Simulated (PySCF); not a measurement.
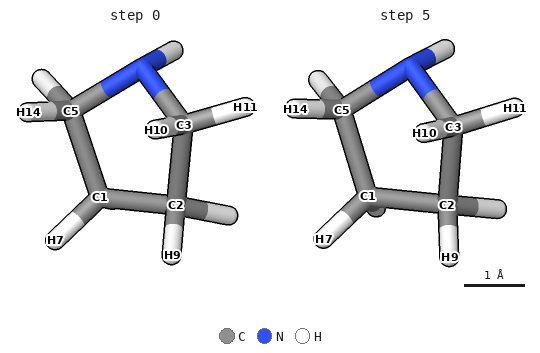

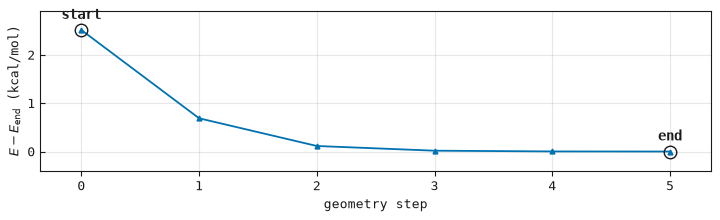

First and last geometry of a relaxation of C₄H₉N, with the history of the run. Style: stick. Shown at a tilt.

The start comes from GFN2-xTB. Its atoms were then displaced at random by about 0.01 Å.

Computed with PBE0-D3(BJ)/def2-TZVP geometry optimisation, gas phase (PySCF 2.14.0, density-fitted response routines). 

> What do the curves and the structures tell?

It converged. The largest move after the best rigid fit is that of an H atom, 0.17 Å. By element the largest moves are H 0.17 Å, C 0.06 Å, N 0.04 Å. Among the contacts that change: C–N 1.402 → 1.457 Å, C–C 1.575 → 1.545 Å, C–H 1.116 → 1.095 Å, C–H 1.072 → 1.092 Å. Among the angles between lasting bonds that change: C–C–H 107.8° → 111.3°, H–C–H 110.2° → 106.9°, C–N–H 111.2° → 108.7°. After 5 geometry steps the energy has fallen by 2.51 kcal/mol. Cost: 95 s on 1 thread of Arm Neoverse V1, on a shared host.
